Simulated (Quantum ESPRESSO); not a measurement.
# Energy and gap at +3 % biaxial strain: 1T-SbSeBr, 1 layer

**Set-up.** Quantum ESPRESSO 7.5 driven by ASE, PBE, GBRV ultrasoft, ESM (bc1); atomic heights clamped; cell area 14.402 Å² at zero strain.

```
strain (%)  energy (meV a cell)  gap on the mesh (eV)
        −3                62.34                 1.259
      −1.5                15.58                 1.239
         0                 0.00                 1.218
      +1.5                12.35                 1.195
```

**Question.** What are energy and gap at +3 %, and how stiff is the sheet?

**Fit.** About zero, E'' = (15.58 + 12.35 − 2 × 0.00)/1.5² = 12.41 meV per %² and E' = (12.35 − 15.58)/3 = −1.08 meV per %. With E = A K ε², where K = (C11 + C22)/2 + C12 (C11 + C12 for a hexagonal sheet), K = 12.41 × 10/(2 × 14.402) × 16.02 = 69 N/m. The parabola gives E(+3 %) = 0.00 + 3 × (−1.08) + 4.5 × 12.41 = 52.6 meV. Continuing the last slope, the gap is 2 × 1.195 − 1.218 = 1.172 eV.

**Check.** E = 49.7 meV and the gap 1.171 eV. The parabola misses by +3.0 meV, too high, since bonds soften under tension. The gap's line misses by +0.001 eV.

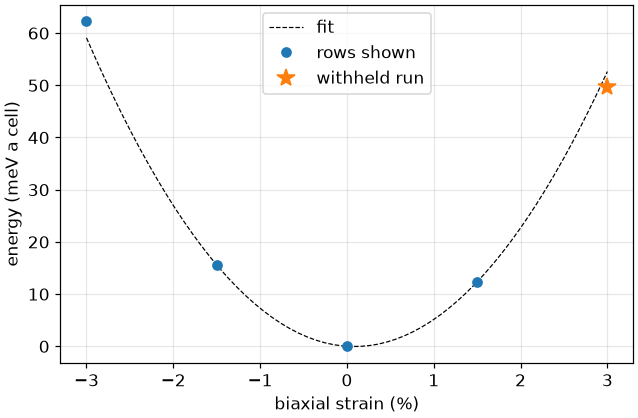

The rows shown, the fit and the withheld run.

Caveats: Clamped heights stiffen sheets with several planes. Semilocal gap, no spin-orbit coupling.

The run (Quantum ESPRESSO, whole script of 5 runs, PBE, SbSeBr, k-mesh 12×12×1, cutoff 40 Ry) took 2 min on 4 MPI ranks of Arm Neoverse V2, shared host.

[Logs are printed without paths, hosts, clocks, repeated set-up lines and the standing remarks that a program may print on its own settings, such as how far it seeks lower states.]
